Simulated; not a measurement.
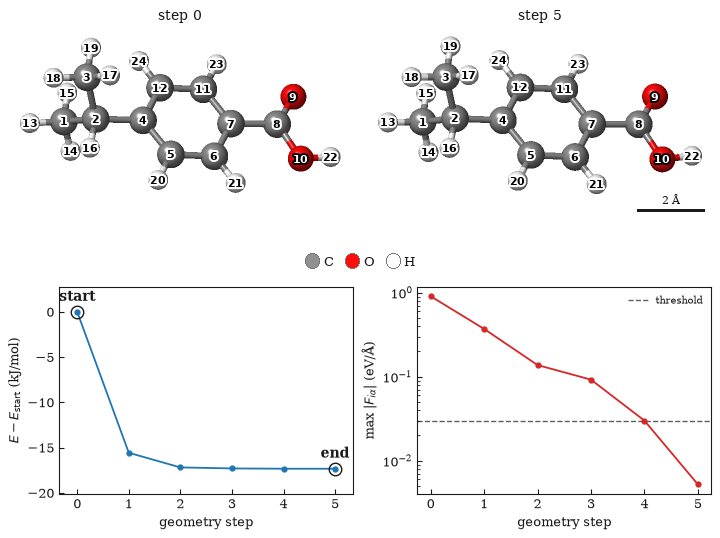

First and last geometry of a relaxation of C$_{10}$H$_{12}$O$_{2}$ (coarse preliminary run), with the history of the run. Style: ball-and-stick. Shown at a tilt.

The start comes from a force field.

Computed with RKS PBE-D4/def2-SVP.

Input file:
```yaml
crystal:
  periodic: [false, false, false]
  atoms:
    - {symbol: C, position_ang: [-1.814280, -1.635900, -1.635320]}
    - {symbol: C, position_ang: [-0.478520, -1.796550, -0.905960]}
    - {symbol: C, position_ang: [-0.577240, -2.872980, 0.177540]}
    - {symbol: C, position_ang: [-0.030460, -0.484470, -0.313720]}
    - {symbol: C, position_ang: [1.167130, 0.096460, -0.717700]}
    - {symbol: C, position_ang: [1.595190, 1.297030, -0.186160]}
    - {symbol: C, position_ang: [0.820480, 1.945010, 0.771960]}
    - {symbol: C, position_ang: [1.233530, 3.229250, 1.369490]}
    - {symbol: O, position_ang: [0.604630, 3.837000, 2.201580]}
    - {symbol: O, position_ang: [2.407370, 3.687670, 0.899540]}
    - {symbol: C, position_ang: [-0.380950, 1.370380, 1.183520]}
    - {symbol: C, position_ang: [-0.797740, 0.171230, 0.645650]}
    - {symbol: H, position_ang: [-2.087860, -2.568110, -2.124380]}
    - {symbol: H, position_ang: [-1.742610, -0.856470, -2.390690]}
    - {symbol: H, position_ang: [-2.606080, -1.368360, -0.940300]}
    - {symbol: H, position_ang: [0.272720, -2.115990, -1.636710]}
    - {symbol: H, position_ang: [0.371190, -2.972090, 0.701070]}
    - {symbol: H, position_ang: [-0.828180, -3.832250, -0.269510]}
    - {symbol: H, position_ang: [-1.345610, -2.621720, 0.904230]}
    - {symbol: H, position_ang: [1.773370, -0.401710, -1.461120]}
    - {symbol: H, position_ang: [2.525860, 1.738130, -0.506940]}
    - {symbol: H, position_ang: [2.619810, 4.529860, 1.330600]}
    - {symbol: H, position_ang: [-0.970950, 1.884210, 1.927380]}
    - {symbol: H, position_ang: [-1.730770, -0.259640, 0.975950]}
basis:
  gaussian: {orbitals: def2-SVP}
hamiltonian: {xc: pbe, dispersion: d4}
relax: {f_tol: 0.03, max_steps: 200}
```

Launched with:
```bash
dft run in.yaml --threads 4 --pin off --events-out ev --progress --plain --max-ram 66560MiB --backend cuda --devices 0, --max-vram 37GiB
```

Q: Did the run converge, and what did it change?

A: It converged. The energy falls by 17.3 kJ/mol in 5 geometry steps. Largest force component: 0.91 eV/Å at the start, 0.0052 eV/Å at the end. The atom that moves furthest after the best rigid fit is H14 (0.073 Å). Largest moves by element: H 0.073 Å, O 0.054 Å, C 0.050 Å. Among the contacts that change: C1–H13 1.088 → 1.109 Å, C11–H23 1.080 → 1.100 Å, C4–C12 1.392 → 1.413 Å, C11–C12 1.379 → 1.397 Å. Among the angles between lasting bonds that change: C8–O10–H22 109.4° → 104.9°.

| step | E − E(0), kJ/mol | largest force component, eV/Å |
| --- | --- | --- |
| 0 | 0.00 | 0.9066 |
| 1 | -15.56 | 0.3707 |
| 2 | -17.17 | 0.1377 |
| 3 | -17.29 | 0.0923 |
| 4 | -17.32 | 0.0301 |
| 5 | -17.32 | 0.0052 |

Cost: the run behind this (24 atoms in its input) needed 28 s of wall time on one NVIDIA H100 GPU, with 4 threads of AMD EPYC 7R13. The host and GPU were shared with other jobs. The program was a development build.
